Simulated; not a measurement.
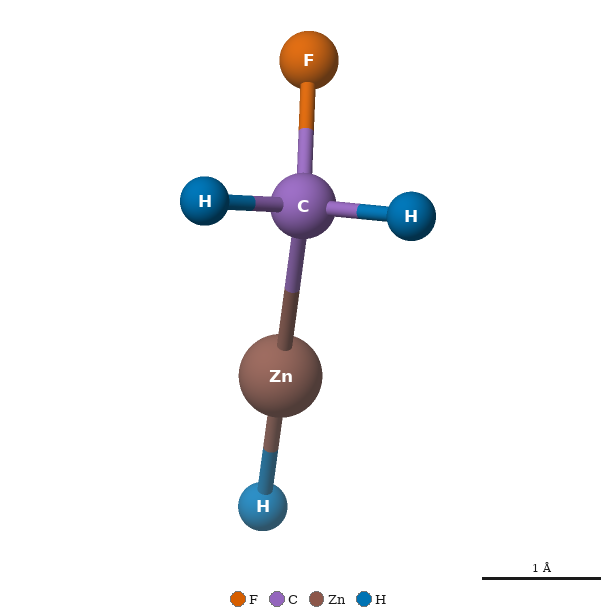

The picture shows the input geometry.

Input file:

```yaml
crystal:
  periodic: [false, false, false]
  atoms:
    - {symbol: F, position_ang: [-0.315857, -0.218018, -1.676924]}
    - {symbol: C, position_ang: [0.027797, -0.605981, -0.373137]}
    - {symbol: Zn, position_ang: [0.014312, 0.981310, 0.796996]}
    - {symbol: H, position_ang: [1.009928, -1.087847, -0.423927]}
    - {symbol: H, position_ang: [-0.690796, -1.370710, -0.059818]}
    - {symbol: H, position_ang: [-0.003286, 2.237246, 1.690510]}
basis:
  gaussian: {orbitals: def2-SVP}
magnetization: {spin_polarized: true, initial_magnetization: 0}
hamiltonian: {xc: {name: r2SCAN}, dispersion: d3bjatm}
md: {timestep: 1 fs, n_steps: 50, ensemble: nve, temperature: 1500, initial_velocities: maxwell_boltzmann, seed: 23}
```

Command:

```sh
dft run in.yaml --threads 2 --pin off --events-out ev --progress --plain --max-ram 4352MiB
```

Output (its end):

```
mean field -52208.59287048 eV, -1918.6303997349 hartree, gradient 1.8e-5 eV, S^2 0.000000; 1 other end points of the search recorded, 0 dependent functions left out
the calculation of the forces begins
reference -52208.59288667 eV, -1918.6304003298 hartree; 24, 24 occupied and 50, 50 virtual orbitals, 838 factors
md step    50: t =    50.00 fs  T =   438.9 K  F+E_penalty+E_count = -52208.61210751 eV  E_kin = 0.226911 eV  conserved = -52208.38519634 eV  (31 SCF iters, 3 dispersion substeps)
Total energy: -52208.61212370 eV, -1918.6311072776 hartree
Atom 0 at    -0.297946     0.026575    -1.417603 Å, force     0.277705    -0.510345     0.259956 eV/Å
Atom 1 at     0.099937    -0.811639    -0.257241 Å, force    -0.453579     0.895070    -0.452716 eV/Å
Atom 2 at     0.002189     0.949530     0.707765 Å, force    -0.091832     1.057941     0.655911 eV/Å
Atom 3 at     0.974638    -1.437506    -0.571173 Å, force    -0.392320     0.510083     0.295539 eV/Å
Atom 4 at    -0.780935    -1.465217    -0.090775 Å, force     0.302617    -0.055606     0.071534 eV/Å
Atom 5 at    -0.288729     2.583217     1.387788 Å, force     0.357409    -1.897143    -0.830223 eV/Å
Dipole moment:     0.103496    -0.286338     0.199164 e Å
```

The calculation finished and met its thresholds.

Cost: the run behind this (6 atoms in its input) took 3.2 min (wall time) on 2 threads of Intel Xeon Platinum 8175M. The host was shared with other jobs. The program was a development build.
